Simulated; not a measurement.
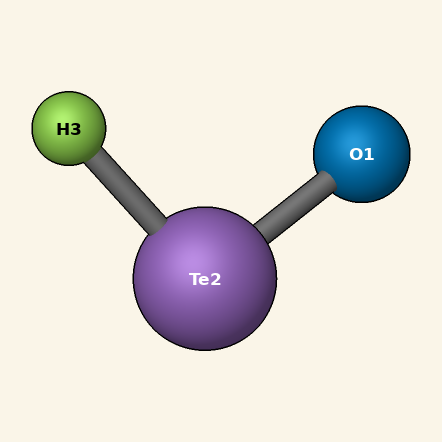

The questions are on Mulliken charges. Charge 0, doublet. Geometry: atoms displaced at random (about 0.05 Å) from a stationary point of GFN2-xTB. Method: UHF-CCSD(T), frozen core/def2-TZVPP, core potentials on Te.

List the Mulliken charges.

```csv
atom,value (e)
O1,−0.55
Te2,0.62
H3,−0.07
```

Mulliken values depend strongly on the basis set and can even reverse the polarity of a bond.

Timing: the CCSD(T)/def2-TZVPP run behind this (3 atoms in its input) needed 44 s of wall time on 4 threads (processor not recorded). The program was a development build.
